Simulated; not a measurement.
# Zr2CO2/Zr2CO2 (MXene bilayer): converging the G0W0 gap

Aim: see how the G0W0 gap of Zr2CO2/Zr2CO2 (MXene bilayer) on LDA moves with empty bands and screening cutoff, and what each rung costs.

Main program and level: unnamed code; G0W0 on LDA, plane waves, PAW; PAW set soft_1.

## (1) The starting structure

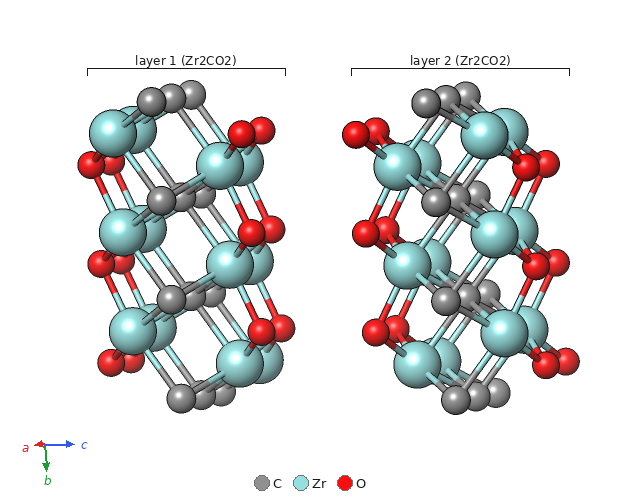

The starting structure, seen from the side, with the c axis across the page (carbon grey, zirconium light teal, oxygen red). 2×3×1 cells are drawn. Some periodic images of atoms are drawn too.

The cell holds 10 atoms: 2 C, 4 Zr and 4 O. Its edges and angles: a = 3.260 Å, b = 3.260 Å, c = 47.900 Å, α = 90.0°, β = 90.0°, γ = 120.0°. Regions: layer 1 (Zr2CO2), 5 atoms (1 C, 2 Zr and 2 O); layer 2 (Zr2CO2), 5 atoms (1 C, 2 Zr and 2 O). Vacuum lies along c.

The structure was relaxed with LDA. The runs that relaxed it are not among those shown. The Coulomb interaction is cut off across the vacuum.

## (2) 164 empty bands, screening to 30 eV

G0W0 replaces the xc potential by the self-energy, built once from these orbitals. Only a window of levels is corrected, while the sums run over the empty bands that the input names. This step takes PAW set soft_1 files.

File input.yaml:

```yaml
crystal:
  lattice:
    - [3.2599908041, 0.0, 0.0]
    - [-1.629995402, 2.8232348524, 0.0]
    - [0.0, 0.0, 47.9]
  atoms:
    - { symbol: C, position: [0.0, 0.0, 0.4184424648] }
    - { symbol: Zr, position: [0.3333333333, 0.6666666667, 0.4472665717] }
    - { symbol: Zr, position: [0.6666666667, 0.3333333333, 0.3896185261] }
    - { symbol: O, position: [0.6666666667, 0.3333333333, 0.4660364806] }
    - { symbol: O, position: [0.3333333333, 0.6666666667, 0.370863194] }
    - { symbol: C, position: [0.0, 0.0, 0.5815575352] }
    - { symbol: Zr, position: [0.6666666667, 0.3333333333, 0.6103814739] }
    - { symbol: Zr, position: [0.3333333333, 0.6666666667, 0.5527334283] }
    - { symbol: O, position: [0.3333333333, 0.6666666667, 0.629136806] }
    - { symbol: O, position: [0.6666666667, 0.3333333333, 0.5339635194] }
  periodic: [true, true, false]
kpoints:
  mp_grid: { grid: [6, 6, 1] }
hamiltonian:
  xc: lda
  pseudopotentials: { kind: paw, paw: { folder: soft_1 }, xc_functional: pbe }
scf:
  occupations: { method: fixed }
gw:
  n_empty_bands: 164
  ecut_chi: 30
  qp_bands: [v3, c3]
  qp_kpoints: band_edges
  screening: { model: contour_deformation }
```

Run with:

```
dft run input.yaml --threads 8 --pin off --max-ram 17510MiB --backend cpu --events-out ev --progress --plain --runs-dir out
```

Numbers of over 12 decimals in the logs are rounded to 6 here.

Log:

```text
Engine: dft, aarch64-unknown-linux-gnu
Pseudopotentials: kind: paw
Pseudopotential: C, paw, valence charge 4, recommended cutoff 420 eV (normal), soft_1/C.paw
Pseudopotential: Zr, paw, valence charge 12, recommended cutoff 420 eV (normal), soft_1/Zr.paw
Pseudopotential: O, paw, valence charge 6, recommended cutoff 420 eV (normal), soft_1/O.paw
Functional definition: SPW92
  exchange = slater_x
  correlation = pw_c
Crystal: 10 atoms, lattice volume = 440.858 Å³
Basis set: ecut = 420 eV, 8801 PW (Γ)
Bands: 50, of which v1, the nominal top of the filled ones, is band 40 counted from 1 (39 counted from 0)
Symmetry: 12 space group operations
Space group: P-6m2 (ITA 187), of the structure as read, at distance tolerance 7.6e-5 Å
k-points: 7 of 36 (time reversal used)
Non-local potential: C, projectors of the file, l = 0: 2, l = 1: 2, l = 2: 1
Non-local potential: Zr, projectors of the file, l = 0: 3, l = 1: 2, l = 2: 2, l = 3: 1
Non-local potential: O, projectors of the file, l = 0: 2, l = 1: 2, l = 2: 1
PAW form: soft (Blöchl's): semilocal exchange-correlation on the pseudo side does not see the compensation charge
PAW frozen core: C, regenerated for the run's functional, and the local potential with it (the file was generated under x = pbe(κ = 0.804, μ = 0.219515), c = pbe(β = 0.066725))
PAW frozen core: Zr, regenerated for the run's functional, and the local potential with it (the file was generated under x = pbe(κ = 0.804, μ = 0.219515), c = pbe(β = 0.066725))
PAW frozen core: O, regenerated for the run's functional, and the local potential with it (the file was generated under x = pbe(κ = 0.804, μ = 0.219515), c = pbe(β = 0.066725))
PAW one-centre angular grid: C, 110 points (default); XC on 64 Gauss nodes
PAW one-centre angular grid: Zr, 590 points (default); XC on 64 Gauss nodes
PAW one-centre angular grid: O, 110 points (default); XC on 64 Gauss nodes
Initial density: superposition of atomic densities (neutral atoms: chi_scale 0, normalization atom)
Initial wavefunctions: pseudopotential atomic-orbital guess
Functional: x = slater, c = lda
SCF iter   1: F=—  HF=-19042.121446 eV  |F-HF|=—  |Δ(HF+E_count)|=         —  Δρ=9.00e-2  dr2=4.66e1  ethr=3.10e-3  ⟨swp⟩=7.7  Hψ=1946  notcnv=0  defer=54
preconditioner: auto → Resta (q_TF=auto, 2.053 Å⁻¹)  ε∞=1.7  [insulator: Δε(μ)=3.091 eV  Ē_g=17.389 eV  n_scr=30 (ndim 8)  ℏωp=15.0 eV  f_vac=0.670  ε∞_Penn≈1.7  vacuum switching on, ρ_ref=2.2e-2 e/Å³]
SCF iter   2: F=—  HF=-19032.111357 eV  |F-HF|=—  |Δ(HF+E_count)|=    1.00e1  Δρ=5.56e-2  dr2=1.07e1  ethr=3.10e-3  ⟨swp⟩=5.1  Hψ=1157  notcnv=0  defer=54
SCF iter   3: F=—  HF=-19029.694738 eV  |F-HF|=—  |Δ(HF+E_count)|=    2.42e0  Δρ=1.37e-2  dr2=7.15e-1  ethr=3.10e-3  ⟨swp⟩=3.3  Hψ=791  notcnv=0  defer=53
SCF iter   4: F=—  HF=-19029.624198 eV  |F-HF|=—  |Δ(HF+E_count)|=   7.05e-2  Δρ=1.03e-2  dr2=6.15e-1  ethr=8.94e-4  ⟨swp⟩=3.4  Hψ=804  notcnv=0  defer=54
SCF iter   5: F=—  HF=-19029.518278 eV  |F-HF|=—  |Δ(HF+E_count)|=   1.06e-1  Δρ=2.17e-3  dr2=2.18e-2  ethr=7.68e-4  ⟨swp⟩=2.6  Hψ=494  notcnv=0  defer=54
SCF iter   6: F=—  HF=-19029.520838 eV  |F-HF|=—  |Δ(HF+E_count)|=   2.56e-3  Δρ=1.05e-3  dr2=1.52e-2  ethr=2.73e-5  ⟨swp⟩=4.0  Hψ=667  notcnv=0  defer=56
SCF iter   7: F=—  HF=-19029.519593 eV  |F-HF|=—  |Δ(HF+E_count)|=   1.25e-3  Δρ=6.68e-4  dr2=2.31e-3  ethr=1.89e-5  ⟨swp⟩=3.6  Hψ=469  notcnv=0  defer=56
SCF iter   8: F=—  HF=-19029.519487 eV  |F-HF|=—  |Δ(HF+E_count)|=   1.06e-4  Δρ=2.55e-4  dr2=2.68e-4  ethr=2.89e-6  ⟨swp⟩=3.0  Hψ=677  notcnv=0  defer=56
SCF iter   9: F=—  HF=-19029.519471 eV  |F-HF|=—  |Δ(HF+E_count)|=   1.60e-5  Δρ=1.14e-4  dr2=5.74e-5  ethr=3.35e-7  ⟨swp⟩=2.9  Hψ=594  notcnv=0  defer=56
SCF iter  10: F=—  HF=-19029.519462 eV  |F-HF|=—  |Δ(HF+E_count)|=   8.74e-6  Δρ=2.78e-5  dr2=1.77e-6  ethr=7.17e-8  ⟨swp⟩=3.3  Hψ=677  notcnv=0  defer=56
SCF iter  11: F=—  HF=-19029.519463 eV  |F-HF|=—  |Δ(HF+E_count)|=   5.16e-7  Δρ=1.13e-5  dr2=2.78e-7  ethr=2.21e-9  ⟨swp⟩=3.6  Hψ=751  notcnv=0  defer=56
SCF iter  12: F=-19029.519463 eV  HF=-19029.519463 eV  |F-HF|=8.15e-8  |Δ(HF+E_count)|=   5.77e-8  Δρ=4.21e-6  dr2=9.51e-8  ethr=1.25e-10  ⟨swp⟩=20.7  Hψ=2100  notcnv=0
SCF 1 converged in 12 iterations: F = -19029.519463 eV  dr2 = 9.51e-8
  greatest PAW one-centre occupation: 0.994 electrons in one spin orbital (limit 2), on the Zr atom at site 6 (counted from 0), in its partial waves of l = 0
NSCF: frozen V_eff on 7 k-points
G₀W₀ screening: q 1/7
[... further progress lines ...]
SCF converged after 12 iterations
Free energy (F): -19029.519463 eV
Harris-Foulkes:  -19029.519463 eV  (|F-HF|=8.15e-8)
Internal energy: -19029.519463 eV  (E = F + TS)
E sigma→0 (E₀):  -19029.519463 eV
Fermi energy:    -5.523157 eV
--- Per-component energies (eV) ---
  E_band       = -1778.968434
  E_kinetic    = 2118.033359
  E_local      = -449459.973542  (includes V_loc(G=0)·N_el)
  E_nonlocal   = 572.619835
  E_hartree    = 223393.317790
  E_xc         = -995.811200
  E_vxc        = -1215.958781  (∫ρ·V_xc dr)
  E_paw        = -12224.377259  (= ΣΔE_a)
  E_vpaw       = -580.272355  (= ΣTr[D̂ρ^β])
  E_aug_tail   = 0.003091  (compensation charges beyond the density's cutoff)
  E_ewald      = 217564.673512
  E_core_change = 1.994952  (= ΣΔE_core)
  E_smearing   = -0.000000  (= −TS)
  E_closure    = 0.000000  (closes the sum)
  Σ components = -19029.519463   (vs F -19029.519463, Δ=0.00e0)
--- Band table (eV; the first three rows and the last of 7) ---
  k-point 0: bands = [... 36 lower, -5.5302, -5.5302, -5.5232, -5.5232, -3.7115, -3.7115, -3.7043, -3.7043, ... 6 higher]
  k-point 1: bands = [... 36 lower, -6.5058, -6.4198, -6.2627, -6.2573, -4.0571, -4.0137, -2.8113, -2.8008, ... 6 higher]
  k-point 2: bands = [... 36 lower, -6.9186, -6.8807, -6.6573, -6.6539, -4.4655, -4.3830, -2.2691, -2.1768, ... 6 higher]
  k-point 6: bands = [... 36 lower, -7.8652, -7.8354, -7.8304, -7.7543, -3.4305, -3.4245, -2.6686, -2.4709, ... 6 higher]
--- G₀W₀: contour deformation, 7 samples at zero and on the imaginary axis and 2 off it, 36 q-points, 164 empty bands' worth ---
  eigenvalues of the whole cell's RPA ε∞ on this k-mesh (on a slab, of 1 + 4πα/V) = 1.2267, 4.9154, 4.9154; static W/v taken at q = 0 is 0.351301
  gw.qp_kpoints: band_edges: 5 of 7 stored k-points solved, in 1 pass; an edge of the gap read off the rows below is read off those points alone
    valence top: of the k-points left out ik 4 came nearest to being solved in a further pass, in band 40 (counted from 1, as in the quasiparticle table): it holds the edge there only if its correction is more favourable than any solved in that band by at least 1.128 eV; those differ by 0.341 eV
    conduction bottom: of the k-points left out ik 4 came nearest to being solved in a further pass, in band 41 (counted from 1, as in the quasiparticle table): it holds the edge there only if its correction is more favourable than any solved in that band by at least 0.732 eV; those differ by 0.308 eV
  `?` marks the rows in doubt; gw_qp.tsv's column doubts and the gw_qp event give each row's grounds
    ik  band        ε_KS         Σx   Σc(E_QP)       V_xc       Z   E_QP_lin       E_QP  E_QP is
     0    38     -5.5302   -18.7486     2.2060   -17.1274  0.7458    -4.9529    -4.9454  root
     0    39     -5.5232   -18.7667     2.2075   -17.1452  0.7459    -4.9447    -4.9371  root
     0    40     -5.5232   -18.7667     2.2075   -17.1452  0.7459    -4.9447    -4.9371  root
     0    41     -3.7115   -11.0954    -4.4823   -17.0672  0.7519    -2.0993    -2.2220  root ?
     0    42     -3.7115   -11.0954    -4.4823   -17.0672  0.7519    -2.0993    -2.2220  root ?
     0    43     -3.7043   -11.1097    -4.4848   -17.0849  0.7517    -2.0902    -2.2138  root ?
     1    38     -6.4198   -20.2087     3.0133   -17.5250  0.7367    -6.0931    -6.0902  root
     1    39     -6.2627   -17.9198     2.0045   -16.5069  0.7415    -5.6795    -5.6711  root
     1    40     -6.2573   -17.9357     2.0057   -16.5229  0.7417    -5.6727    -5.6644  root
     1    41     -4.0571   -11.2123    -4.0502   -16.6075  0.7547    -2.6242    -2.7121  root
     1    42     -4.0137   -11.4037    -4.0372   -16.7911  0.7532    -2.5726    -2.6636  root
     1    43     -2.8113   -11.5488    -4.6895   -17.7258  0.7369    -1.1769    -1.3239  root ?
     2    38     -6.8807   -19.6203     2.9255   -17.0778  0.7324    -6.5019    -6.4977  root
     2    39     -6.6573   -18.2965     2.3619   -16.4699  0.7368    -6.1292    -6.1219  root
     2    40     -6.6539   -18.3116     2.3641   -16.4830  0.7368    -6.1257    -6.1184  root
     2    41     -4.4655   -12.1179    -3.4655   -16.8088  0.7548    -3.1768    -3.2402  root
     2    42     -4.3830   -12.4295    -3.4576   -17.1241  0.7524    -3.0780    -3.1461  root
     2    43     -2.2691   -10.6478    -5.0039   -17.1407  0.7295    -0.6825    -0.7801  root
     3    38     -6.8644   -20.0183     3.0874   -17.2882  0.7320    -6.5107    -6.5071  root
     3    39     -6.5603   -18.9315     2.5783   -16.8459  0.7373    -6.0739    -6.0676  root
     3    40     -6.5565   -18.9539     2.5822   -16.8643  0.7373    -6.0703    -6.0639  root
     3    41     -4.6534   -12.3577    -3.2941   -16.8330  0.7554    -3.4176    -3.4722  root
     3    42     -4.5532   -12.7247    -3.2750   -17.1943  0.7526    -3.2997    -3.3586  root
     3    43     -2.4157   -10.6117    -4.9990   -17.0784  0.7308    -0.8488    -0.9480  root
     6    38     -7.8354   -20.6955     3.4634   -17.4793  0.7128    -7.5905    -7.5882  root
     6    39     -7.8304   -20.7463     3.4682   -17.5247  0.7131    -7.5861    -7.5839  root
     6    40     -7.7543   -21.1280     3.5297   -17.8501  0.7162    -7.5045    -7.5024  root
     6    41     -3.4305   -11.5037    -4.5392   -17.4968  0.7476    -1.8525    -1.9766  root ?
     6    42     -3.4245   -11.4942    -4.5508   -17.5003  0.7473    -1.8443    -1.9692  root ?
     6    43     -2.6686    -9.7957    -4.8909   -16.1233  0.7450    -1.1149    -1.2319  root ?
```

Elapsed: 49 s, on 8 threads of Arm Neoverse V2, shared host; peak memory 3.5 GiB; 6.2 min of CPU time.

The column dr2 measures how far the density is from self-consistency, as an energy; F and HF (Harris–Foulkes) agree once it is small.

Numbers from this step:

```
bands summed                                 : 204
plane waves in the screening matrix          : 205
q-points in the mesh                         : 36
G0W0 gap on the mesh                         : 1.465 eV
k of the valence top                         : 0, 0, 0
k of the conduction bottom                   : 0, -0.5, 0
starting gap on the mesh                     : 0.8697 eV
Z at the valence top                         : 0.7459
Z at the conduction bottom                   : 0.7554
least direct G0W0 gap on the computed points : 2.592 eV
```

The gap on the mesh goes from 0.87 eV to 1.46 eV, a correction of +0.60 eV. Between the two edge states, bare exchange in place of the xc potential would open the gap by 6.10 eV, and correlation takes back 5.50 eV.

## (3) 408 empty bands, screening to 55 eV

Another rung: the empty bands reach about as high as the screening cutoff, so the two stay in balance.

Changes to input.yaml since step 2:

```diff
@@ -24,5 +24,6 @@
   occupations: { method: fixed }
+  convergence: { dr2_threshold: 1.0e-10 }
 gw:
-  n_empty_bands: 164
-  ecut_chi: 30
+  n_empty_bands: 408
+  ecut_chi: 55.0
   qp_bands: [v3, c3]
```

Log:

```text
[...]
Crystal: 10 atoms, lattice volume = 440.858 Å³
Basis set: ecut = 420 eV, 8801 PW (Γ)
Bands: 50, of which v1, the nominal top of the filled ones, is band 40 counted from 1 (39 counted from 0)
[... 1 set-up line as in the run before ...]
[...]
k-points: 7 of 36 (time reversal used)
[...]
SCF iter   1: F=—  HF=-19042.121446 eV  |F-HF|=—  |Δ(HF+E_count)|=         —  Δρ=9.00e-2  dr2=4.66e1  ethr=3.10e-3  ⟨swp⟩=7.7  Hψ=1946  notcnv=0  defer=54
[...]
SCF iter  18: F=-19029.519463 eV  HF=-19029.519463 eV  |F-HF|=3.86e-10  |Δ(HF+E_count)|=  8.00e-11  Δρ=1.35e-8  dr2=7.02e-13  ethr=1.00e-12  ⟨swp⟩=3.0  Hψ=546  notcnv=0
SCF 1 converged in 18 iterations: F = -19029.519463 eV  dr2 = 7.02e-13
[...]
NSCF: frozen V_eff on 7 k-points
G₀W₀ screening: q 1/7
[... further progress lines ...]
SCF converged after 18 iterations
Free energy (F): -19029.519463 eV
[...]
Internal energy: -19029.519463 eV  (E = F + TS)
E sigma→0 (E₀):  -19029.519463 eV
Fermi energy:    -5.522948 eV
[...]
--- Band table (eV; the first three rows and the last of 7) ---
  k-point 0: bands = [... 36 lower, -5.5300, -5.5300, -5.5229, -5.5229, -3.7113, -3.7113, -3.7041, -3.7041, ... 6 higher]
  k-point 1: bands = [... 36 lower, -6.5057, -6.4196, -6.2625, -6.2570, -4.0569, -4.0135, -2.8111, -2.8006, ... 6 higher]
  k-point 2: bands = [... 36 lower, -6.9185, -6.8805, -6.6570, -6.6537, -4.4653, -4.3828, -2.2689, -2.1766, ... 6 higher]
  k-point 6: bands = [... 36 lower, -7.8650, -7.8353, -7.8303, -7.7541, -3.4303, -3.4243, -2.6684, -2.4707, ... 6 higher]
[...]
bands read: the sum over 448 bands ends inside a degenerate multiplet in 1 slot, whose members it reads at an even weight; the widest, k=0: bands 448 to 449 (counted from 1) at 1/2 each
[...]
0    38     -5.5300   -18.7485     1.9467   -17.1274  0.7348    -5.2069    -5.2045  root
     0    39     -5.5229   -18.7666     1.9482   -17.1452  0.7348    -5.1986    -5.1961  root
     0    40     -5.5229   -18.7666     1.9482   -17.1452  0.7348    -5.1986    -5.1961  root
     0    41     -3.7113   -11.0954    -4.7881   -17.0672  0.7457    -2.4634    -2.5276  root
     0    42     -3.7113   -11.0954    -4.7881   -17.0672  0.7457    -2.4634    -2.5276  root
     0    43     -3.7041   -11.1097    -4.7907   -17.0849  0.7455    -2.4550    -2.5195  root
     1    38     -6.4196   -20.2087     2.8480   -17.5249  0.7256    -6.2561    -6.2554  root
     1    39     -6.2625   -17.9197     1.7102   -16.5069  0.7322    -5.9674    -5.9652  root
[...]
6    40     -7.7541   -21.1277     3.3967   -17.8499  0.7049    -7.6357    -7.6352  root
     6    41     -3.4303   -11.5036    -4.7824   -17.4968  0.7397    -2.1456    -2.2196  root
     6    42     -3.4243   -11.4942    -4.7951   -17.5002  0.7395    -2.1393    -2.2134  root
     6    43     -2.6684    -9.7957    -5.1891   -16.1232  0.7391    -1.4674    -1.5299  root
```

Run time: 3.4 min. Hardware: 8 threads; peak memory 8.5 GiB; 26 min of CPU time.

This step gave:

- bands summed: 448
- plane waves in the screening matrix: 339
- q-points in the mesh: 36
- G0W0 gap on the mesh: 1.541 eV
- k of the valence top: 0, 0, 0
- k of the conduction bottom: 0, -0.5, 0
- starting gap on the mesh: 0.8697 eV
- Z at the valence top: 0.7348
- Z at the conduction bottom: 0.7470
- least direct G0W0 gap on the computed points: 2.669 eV

Against the run with 6×6×1 mesh, 164 empty bands, screening to 30 eV, PAW set soft_1 files, the gap moves by +0.08 eV.

## (4) The runs together

Times are wall times on 8 threads of Arm Neoverse V2, shared host, good to a factor of about two.

| mesh | files | frequency | bands summed | cutoff (eV) | start (eV) | G0W0 (eV) | time | host memory (GiB) |
| --- | --- | --- | --- | --- | --- | --- | --- | --- |
| 6×6×1 | PAW set soft_1 | contour deformation | 204 | 30 | 0.870 | 1.465 | 49 s | 3.5 |
| 6×6×1 | PAW set soft_1 | contour deformation | 448 | 55 | 0.870 | 1.541 | 3.4 min | 8.5 |

The parts of the quasiparticle energy at the two band edges (eV; QP = start + Σx + Σc − Vxc):

```csv
run,edge,start,Σx,Σc,Vxc,Z,QP
204 bands,valence top,-5.52,-18.77,2.21,-17.15,0.75,-4.94
204 bands,conduction bottom,-4.65,-12.36,-3.29,-16.83,0.76,-3.47
448 bands,valence top,-5.52,-18.77,1.95,-17.15,0.73,-5.20
448 bands,conduction bottom,-4.65,-12.36,-3.48,-16.83,0.75,-3.65
```

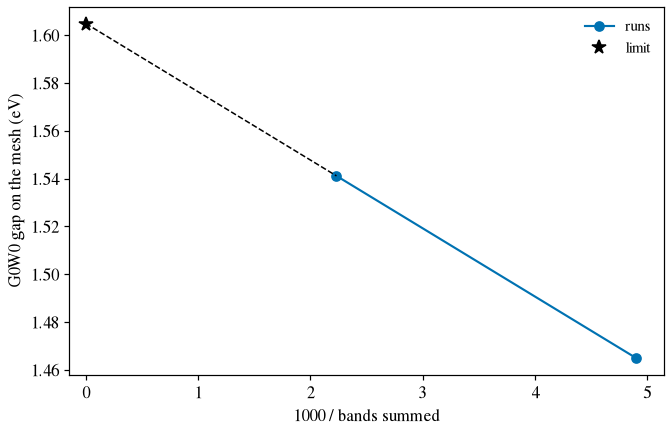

The gap against one over the number of bands; the dashed line carries the two highest rungs to the limit.

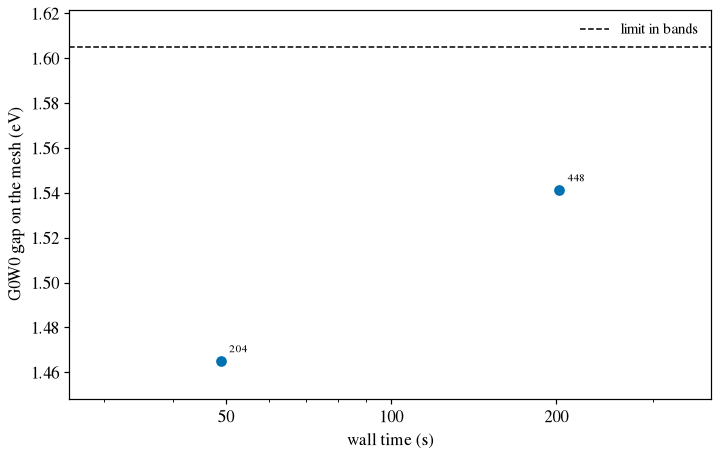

Result against wall time.

## (5) What came out

```json
{
 "204 bands, 30 eV": "1.465 eV",
 "448 bands, 55 eV": "1.541 eV",
 "estimated limit in bands and cutoff": "1.60 eV",
 "mesh and start": "6×6×1, LDA"
}
```

What this shows: A line in one over the bands through the two rungs gives 1.60 eV, +0.06 eV from the top rung; with two points alone it is an unchecked estimate. The rungs stand 0.14 eV (204 bands) and 0.06 eV (448 bands) from it. From 204 to 448 bands the gap moves by +0.08 eV while the time grows 4.1-fold. Σc changes by −0.26 eV at the valence top and −0.18 eV at the conduction bottom, so the levels themselves move more than the gap between them. The mesh in the plane is coarse for a sheet; gap and any exciton binding can still move on denser ones. The many-body steps are scalar-relativistic: spin-orbit coupling is not in them.

[Paths, hosts, dates, memory and timing lines, banners, echoed tables and standing remarks are left out of the program output.]

[Logs are printed without paths, hosts, clocks, repeated set-up lines and the standing remarks that a program may print on its own settings, such as how far it seeks lower states.]

[Runs of the session that timed out or met a known fault of the program may be left out.]

[Cells called generated may have been cut or substituted from an entry of the Crystallography Open Database or the Materials Project.]

[Hosts, paths, dates, database ids (printed as entryN), source tags and the programs' standing remarks are cut or masked in the printed files.]
